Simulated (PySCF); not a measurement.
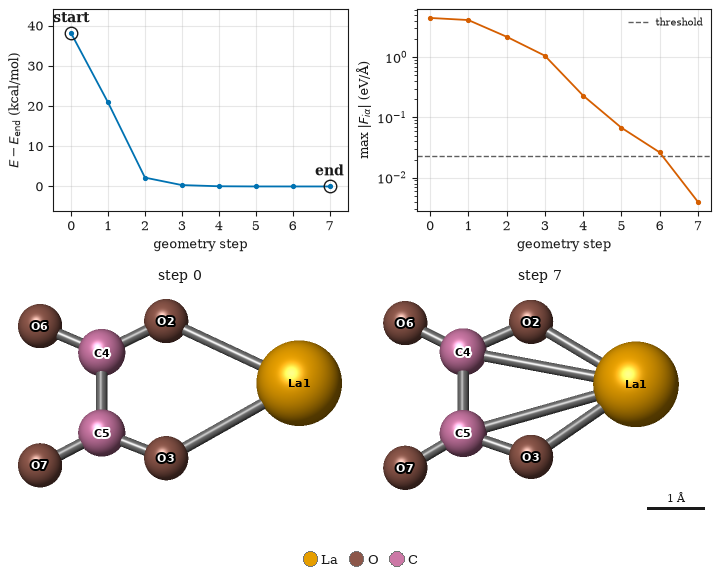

First and last geometry of a relaxation of LaC$_{2}$O$_{4}$, with the history of the run. A ball-and-stick model, seen at a tilt.

Computed with RKS PBE0, La lcecp-0-SVP with ECP47, O def2-SVP, C def2-SVP; non-relativistic Hamiltonian with scalar-relativistic core potentials; density fitting (PySCF).

Input file:
```
mol = gto.M(atom='''
La     0.00000     0.00000    -1.35895
O      1.33000    -0.00000     1.01375
O     -1.33000     0.00000     1.01375
C      0.78000    -0.00000     2.16375
C     -0.78000     0.00000     2.16375
O      1.35000    -0.00000     3.26375
O     -1.35000     0.00000     3.26375''',
    basis={'La': 'lcecp-0-SVP', 'O': 'def2-SVP', 'C': 'def2-SVP'},
    ecp={'La': 'lcecp-0-SVP'},
    charge=0, spin=0)
mf = dft.RKS(mol, xc='PBE0')
mf.grids.atom_grid = (50, 194)  # f atoms: at least (60, 302), unpruned
mf = mf.density_fit()  # La AutoAux, O def2-universal-JKFIT, C def2-universal-JKFIT
mf.conv_tol = 1e-08; mf.max_cycle = 55
mf.kernel(dm0)
# quasi-Newton relaxation in Cartesian coordinates to a largest gradient under 0.00045 Eh/bohr, steps kept in the point group
```

Launched with:
```bash
OMP_NUM_THREADS=2 python run.py
```

**Read the history and describe the run.**

It converged. La1 moves most after the best rigid fit: 0.41 Å. By element the largest moves are La 0.41 Å, O 0.11 Å, C 0.03 Å. Near-neighbour distances that change, for instance: La1–O2 2.720 → 2.283 Å, La1–C4 3.608 → 3.183 Å, O2–C4 1.275 → 1.318 Å, C4–O6 1.239 → 1.201 Å. Bond angles that change, for instance: O2–La1–O3 58.5° → 70.0°, La1–O3–C5 125.2° → 121.9°, C4–C5–O7 117.4° → 120.6°. The energy falls by 38.1 kcal/mol in 7 geometry steps. The largest force component goes from 4.5 to 0.004 eV/Å.

Cost: the PySCF run behind this (7 atoms in its input) took 41 s on 2 threads of Arm Neoverse V1. The host was shared with other jobs, which can slow a run.
